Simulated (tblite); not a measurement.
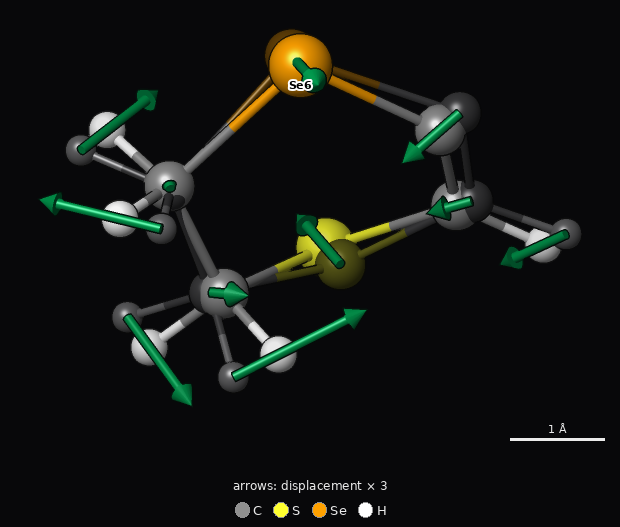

This is a relaxation of C₄H₅SSe (multiplicity 2). The starting structure is drawn faded, the final one solid; green arrows show the displacements, 3 times their true length. The two geometries are superimposed by the best rigid fit.

A ball-and-stick model, seen at a tilt.

Level of theory: GFN2-xTB geometry optimisation, gas phase in tblite. 

> Describe the change and its energy.

The atom that moves furthest after the best rigid fit is an H atom (0.55 Å). Largest moves by element: H 0.55 Å, Se 0.50 Å, S 0.34 Å, C 0.29 Å. Near-neighbour distances that change, for instance: S–Se 3.109 → 3.425 Å, C–Se 1.936 → 1.813 Å, C–Se 1.935 → 2.014 Å, C–S 1.787 → 1.838 Å. Among the angles between lasting bonds that change: C–S–C 113.3° → 95.6°, C–C–Se 115.8° → 132.0°, C–Se–C 112.4° → 101.5°. Over 57 geometry steps the energy falls by 78.9 kJ/mol.

The GFN2-xTB geometry optimisation behind this (11 atoms in its input) took 0.33 s (wall time) on one thread of Arm Neoverse V1, with a peak memory of 0.18 GiB. The host was shared with other jobs.
